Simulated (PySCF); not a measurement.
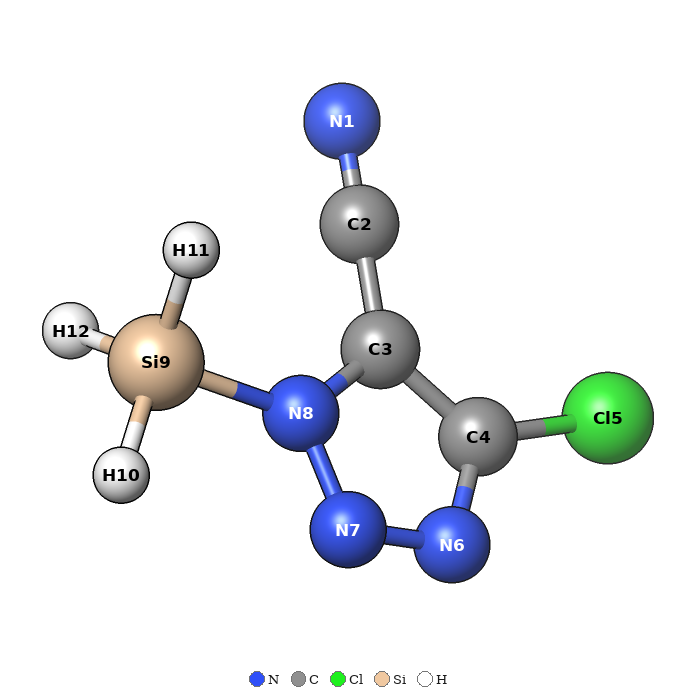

Computed geometry: GFN2-xTB optimisation. No frequency run is at hand to confirm it as a minimum. Properties computed with B3LYP/pcJ-1 indirect spin-spin coupling, non-relativistic, gas phase (PySCF 2.14.0). Isotopes: 13C, 1H, 15N, 29Si.

Give the spin–spin coupling constants of these pairs, with the number of bonds between them: N8/Si9, Si9/H10, Si9/H12, Si9/H11, N7/Si9.

| pair | bonds apart | J (Hz) |
| --- | --- | --- |
| N8, Si9 | 1 | 12.4 |
| Si9, H10 | 1 | −263.0 |
| Si9, H12 | 1 | −246.0 |
| Si9, H11 | 1 | −246.0 |
| N7, Si9 | 2 | 7.4 |

The geometry is semi-empirical. Around Si such bond lengths and angles can be off by a tenth of an ångström or more and by several degrees, and values that hang on the shape move with them.

Run time: the B3LYP/pcJ-1 indirect spin-spin coupling run behind this (12 atoms in its input) took 1.8 min on one thread (processor not recorded).
